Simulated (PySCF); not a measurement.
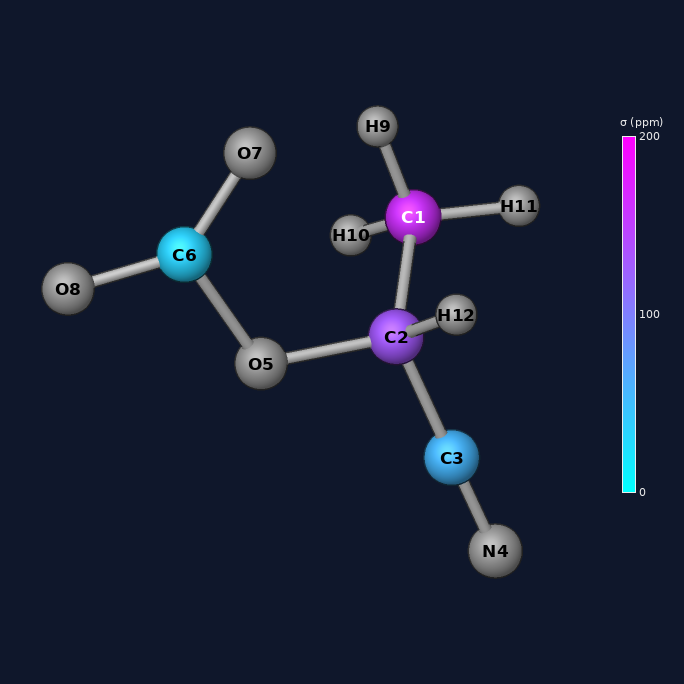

Atoms are coloured by their isotropic NMR shieldings (C only, the others grey). Charge −1, singlet. Geometry: an image of a reaction path computed with GFN2-xTB, not a minimum. Method: GIAO PBE0/pcSseg-1 NMR shielding, non-relativistic, gas phase (PySCF 2.14.0).

List the isotropic NMR shieldings of the C atoms.

```
atom  σ (ppm)
  C1    162.2
  C2    129.1
  C3     55.7
  C6     33.8
```

Timing: the PBE0/pcSseg-1 NMR shielding run behind this (12 atoms in its input) took 13 s of wall time on one thread of Arm Neoverse V2, with a peak memory of 0.74 GiB. The host was shared, so the time is rough.
